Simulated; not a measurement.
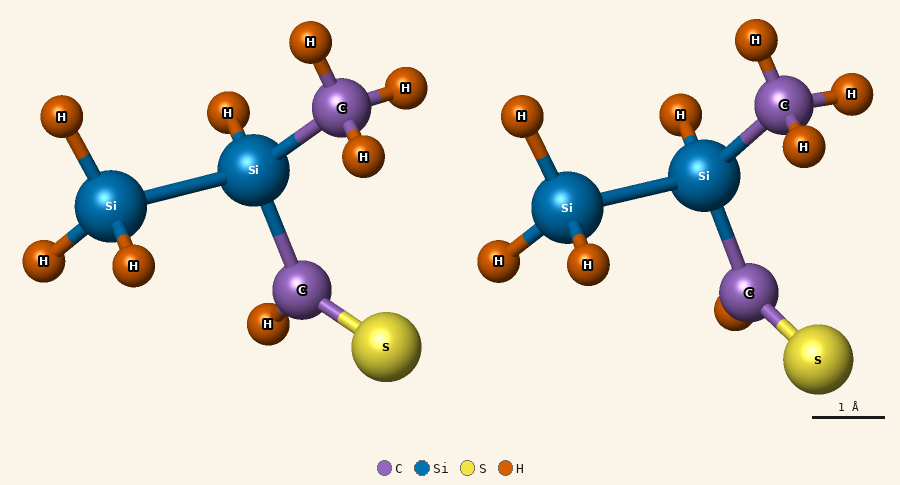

Two geometries of C₂H₈SSi₂ (coarse preliminary run), drawn at one scale. One is the start of a relaxation, the other its converged end. Style: ball-and-stick. Shown at a tilt.

All numbers below come from an electronic-structure code, RKS PBE-D4/def2-SVP. Settings: force threshold 0.03 eV/Å; at most 200 steps.

### Which geometry has the lower energy?

The left one is the relaxed one. The start comes from a force field. An H atom moves most after the best rigid fit: 0.42 Å. Largest moves by element: H 0.42 Å, S 0.32 Å, C 0.11 Å, Si 0.09 Å. Among the contacts that change: C–H 1.023 → 1.108 Å, Si–Si 2.285 → 2.363 Å, C–H 1.176 → 1.115 Å, H–Si 1.452 → 1.510 Å. Bond angles that change, for instance: C–Si–C 117.4° → 110.7°, C–Si–H 106.8° → 112.6°, C–Si–Si 108.0° → 111.7°. The energy falls by 9.10 kcal/mol in 6 accepted moves (7 points after the start). The largest force component goes from 3.8 to 0.01 eV/Å. The line search rejected the trial step at point 5 of the run, counted from 0.

Time and hardware: the run behind this (13 atoms in its input) took 11 s of wall time on 4 threads of Arm Neoverse V2. Launch command: `dft run in.yaml --threads 4 --pin off --events-out ev --progress --plain --max-ram 10444MiB`. The host was shared, so the time is rough. The program was a development build.
